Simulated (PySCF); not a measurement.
## CH6Si: geometry relaxation

- system: CH6Si (methylsilane)
- method: PBE0-D3(BJ)/def2-SVP geometry optimisation, gas phase (PySCF 2.14.0)

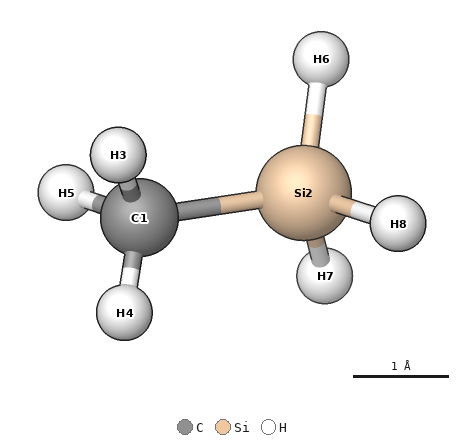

Figure 1. The structure as given in the input (ball-and-stick view, seen at a tilt; atoms are numbered from 1 in the order of the input).

Input file:
```
{"job": {"xc": "PBE0", "basis": "def2-SVP", "d3": "d3bj", "grid": 1, "shake": 0.01, "kind": "geom"}, "charge": 0, "multiplicity": 1}
C     -0.954740    -0.140540     0.020190
Si     0.901140     0.103810    -0.023190
H     -1.459340     0.559510     0.720020
H     -1.214380    -1.125660     0.296790
H     -1.417750     0.075620    -0.968610
H      1.223810     1.487580    -0.415280
H      1.503220    -0.825460    -0.986890
H      1.473170    -0.153990     1.304500
```

The first line tells a small driver script what to run in PySCF; the rest is the geometry in Å.

Machine: 1 CPU thread, shared host.

Launched with:
```bash
OMP_NUM_THREADS=1 python <driver script> task.json out
```

Output:
```
step   0  E = -330.90476489  max force = 0.038271
step   1  E = -330.90667066  max force = 0.011527
step   2  E = -330.90708383  max force = 0.002706
step   3  E = -330.90718998  max force = 0.001677
step   4  E = -330.90723083  max force = 0.001280
step   5  E = -330.90725207  max force = 0.000586
step   6  E = -330.90727743  max force = 0.001156
step   7  E = -330.90730505  max force = 0.001596
step   8  E = -330.90732042  max force = 0.001095
step   9  E = -330.90732385  max force = 0.000306
optimisation converged
```

Trajectory as extended XYZ (Å, eV, eV/Å), 10 frames, from step=0 to step=9:
```
8
Properties=species:S:1:pos:R:3:forces:R:3 step=0 energy=-9004.37729
C    -0.9547   -0.1405    0.0202   -0.2985   1.9680  -0.6390
Si    0.9011    0.1038   -0.0232   -0.5246   0.0754   0.0244
H    -1.4593    0.5595    0.7200    0.2981  -0.2193  -0.0513
H    -1.2144   -1.1257    0.2968   -0.4070  -1.6146   0.4481
H    -1.4178    0.0756   -0.9686    0.2781  -0.1791   0.2309
H     1.2238    1.4876   -0.4153    0.1375   0.3711  -0.1233
H     1.5032   -0.8255   -0.9869    0.2643  -0.3117  -0.3491
H     1.4732   -0.1540    1.3045    0.2522  -0.0897   0.4593
8
Properties=species:S:1:pos:R:3:forces:R:3 step=1 energy=-9004.42915
C    -1.0018   -0.0860    0.2022   -0.0749  -0.5927  -0.1555
Si    0.8342    0.0770   -0.1550    0.1206   0.0755   0.1810
H    -1.2409    0.4913    1.0951   -0.0973   0.2827   0.2907
H    -1.2704   -1.1412    0.4273    0.0942   0.3153  -0.1509
H    -1.6406    0.2723   -0.6189    0.0456  -0.0419  -0.0315
H     1.1700    1.4662   -0.5987   -0.0143  -0.0029  -0.0091
H     1.3316   -0.8730   -1.1955   -0.0819  -0.0306  -0.0373
H     1.5890   -0.1923    1.1141    0.0079  -0.0054  -0.0875
8
Properties=species:S:1:pos:R:3:forces:R:3 step=2 energy=-9004.44039
C    -1.0011   -0.0893    0.2052   -0.0403  -0.0618   0.1391
Si    0.8376    0.0808   -0.1420    0.0389   0.0293   0.0393
H    -1.2601    0.5030    1.0985   -0.0208   0.0027  -0.0701
H    -1.2648   -1.1386    0.4178    0.0218   0.0514  -0.0297
H    -1.6235    0.2605   -0.6312    0.0274  -0.0037  -0.0362
H     1.1688    1.4682   -0.5939   -0.0055  -0.0010   0.0027
H     1.3028   -0.8749   -1.1936   -0.0330  -0.0074  -0.0222
H     1.6113   -0.1951    1.1096    0.0114  -0.0094  -0.0231
8
Properties=species:S:1:pos:R:3:forces:R:3 step=3 energy=-9004.44328
C    -1.0002   -0.0906    0.2107    0.0076   0.0830   0.0862
Si    0.8399    0.0833   -0.1324   -0.0089  -0.0059  -0.0223
H    -1.2787    0.5104    1.0923   -0.0105  -0.0240  -0.0623
H    -1.2618   -1.1377    0.4181   -0.0092  -0.0501   0.0188
H    -1.6056    0.2520   -0.6416    0.0146  -0.0046  -0.0251
H     1.1676    1.4702   -0.5878    0.0008   0.0026   0.0093
H     1.2803   -0.8737   -1.1947   -0.0032   0.0086  -0.0077
H     1.6296   -0.1996    1.1058    0.0089  -0.0097   0.0030
8
Properties=species:S:1:pos:R:3:forces:R:3 step=4 energy=-9004.44440
C    -0.9997   -0.0904    0.2151    0.0185   0.0658   0.0146
Si    0.8409    0.0842   -0.1273   -0.0188  -0.0132  -0.0212
H    -1.2940    0.5181    1.0846   -0.0015  -0.0113  -0.0241
H    -1.2603   -1.1377    0.4244   -0.0106  -0.0364   0.0257
H    -1.5917    0.2433   -0.6505    0.0001  -0.0124  -0.0094
H     1.1670    1.4720   -0.5807    0.0031   0.0044   0.0108
H     1.2685   -0.8697   -1.1980    0.0060   0.0115  -0.0021
H     1.6404   -0.2056    1.1028    0.0031  -0.0084   0.0057
8
Properties=species:S:1:pos:R:3:forces:R:3 step=5 energy=-9004.44497
C    -0.9995   -0.0899    0.2168    0.0121   0.0133  -0.0302
Si    0.8411    0.0844   -0.1252   -0.0112  -0.0065  -0.0056
H    -1.3034    0.5261    1.0764    0.0029   0.0074   0.0038
H    -1.2593   -1.1369    0.4338   -0.0029  -0.0040   0.0193
H    -1.5845    0.2330   -0.6579   -0.0072  -0.0150   0.0023
H     1.1675    1.4742   -0.5724    0.0028   0.0036   0.0099
H     1.2646   -0.8640   -1.2022    0.0056   0.0084  -0.0020
H     1.6447   -0.2124    1.1010   -0.0022  -0.0072   0.0025
8
Properties=species:S:1:pos:R:3:forces:R:3 step=6 energy=-9004.44566
C    -0.9994   -0.0896    0.2168   -0.0020  -0.0472  -0.0594
Si    0.8410    0.0845   -0.1233    0.0043   0.0048   0.0118
H    -1.3127    0.5395    1.0622    0.0056   0.0265   0.0255
H    -1.2572   -1.1346    0.4507    0.0074   0.0288   0.0082
H    -1.5793    0.2142   -0.6685   -0.0119  -0.0124   0.0114
H     1.1692    1.4782   -0.5575    0.0015   0.0016   0.0070
H     1.2633   -0.8537   -1.2094    0.0025   0.0033  -0.0027
H     1.6463   -0.2241    1.0994   -0.0074  -0.0054  -0.0018
8
Properties=species:S:1:pos:R:3:forces:R:3 step=7 energy=-9004.44641
C    -0.9995   -0.0900    0.2139   -0.0174  -0.0821  -0.0581
Si    0.8410    0.0851   -0.1218    0.0175   0.0136   0.0213
H    -1.3205    0.5590    1.0410    0.0060   0.0336   0.0301
H    -1.2532   -1.1301    0.4756    0.0146   0.0450  -0.0040
H    -1.5776    0.1855   -0.6818   -0.0104  -0.0051   0.0154
H     1.1723    1.4843   -0.5354   -0.0003  -0.0007   0.0022
H     1.2652   -0.8383   -1.2196   -0.0008  -0.0016  -0.0028
H     1.6435   -0.2410    1.0985   -0.0092  -0.0027  -0.0042
8
Properties=species:S:1:pos:R:3:forces:R:3 step=8 energy=-9004.44683
C    -1.0000   -0.0914    0.2098   -0.0173  -0.0563  -0.0268
Si    0.8411    0.0858   -0.1214    0.0151   0.0105   0.0143
H    -1.3220    0.5730    1.0251    0.0034   0.0204   0.0156
H    -1.2494   -1.1262    0.4935    0.0113   0.0288  -0.0066
H    -1.5807    0.1641   -0.6899   -0.0043   0.0011   0.0087
H     1.1748    1.4890   -0.5195   -0.0012  -0.0013  -0.0010
H     1.2696   -0.8270   -1.2263   -0.0014  -0.0026  -0.0014
H     1.6377   -0.2529    1.0991   -0.0056  -0.0005  -0.0028
8
Properties=species:S:1:pos:R:3:forces:R:3 step=9 energy=-9004.44693
C    -1.0003   -0.0924    0.2076   -0.0065  -0.0157  -0.0034
Si    0.8412    0.0863   -0.1216    0.0052   0.0030   0.0041
H    -1.3198    0.5760    1.0214    0.0008   0.0051   0.0024
H    -1.2476   -1.1254    0.4970    0.0038   0.0069  -0.0023
H    -1.5840    0.1593   -0.6910   -0.0003   0.0017   0.0011
H     1.1752    1.4902   -0.5164   -0.0008  -0.0004  -0.0013
H     1.2724   -0.8248   -1.2271   -0.0004  -0.0012   0.0000
H     1.6340   -0.2548    1.1005   -0.0017   0.0005  -0.0006
```

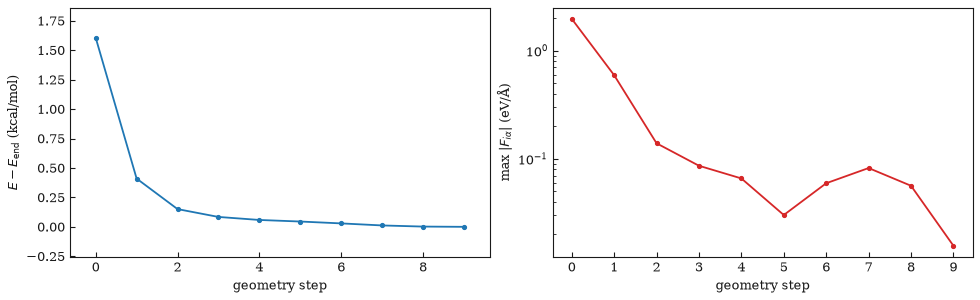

Figure 2. Progress of the relaxation, step by step (steps are counted from 0).

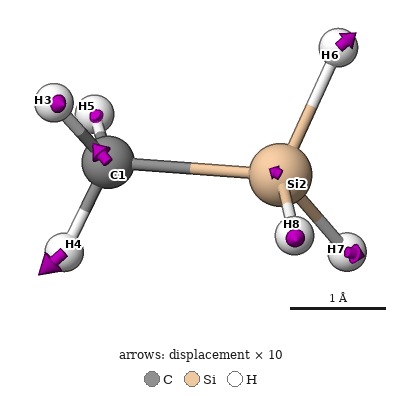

Figure 3. The starting structure with the displacements as pink arrows, magnified 10 times (ball-and-stick view, seen at a tilt). The two geometries are laid on each other by the best rigid fit. The largest move after the best rigid fit is that of H4, 0.037 Å. Largest moves by element: H 0.037 Å, C 0.028 Å, Si 0.014 Å. Among the contacts that change: C1–H4 1.056 → 1.101 Å, Si2–H6 1.474 → 1.496 Å, C1–H3 1.111 → 1.101 Å, C1–Si2 1.872 → 1.879 Å. Among the angles that change: H3–C1–H5 104.4° → 108.1°. After 9 geometry steps the energy has fallen by 1.61 kcal/mol. The largest force component goes from 2 to 0.016 eV/Å. (Atoms are counted from 1 in the order of the input.)

Summary:

```tsv
quantity	value
outcome	converged
total energy	−330.907324 hartree
dipole moment	0.80 D
point group	C3v
wall time	9.2 s
peak memory	0.29 GiB
```

Hardware used: one thread of Arm Neoverse V1. The machine was shared with other jobs.
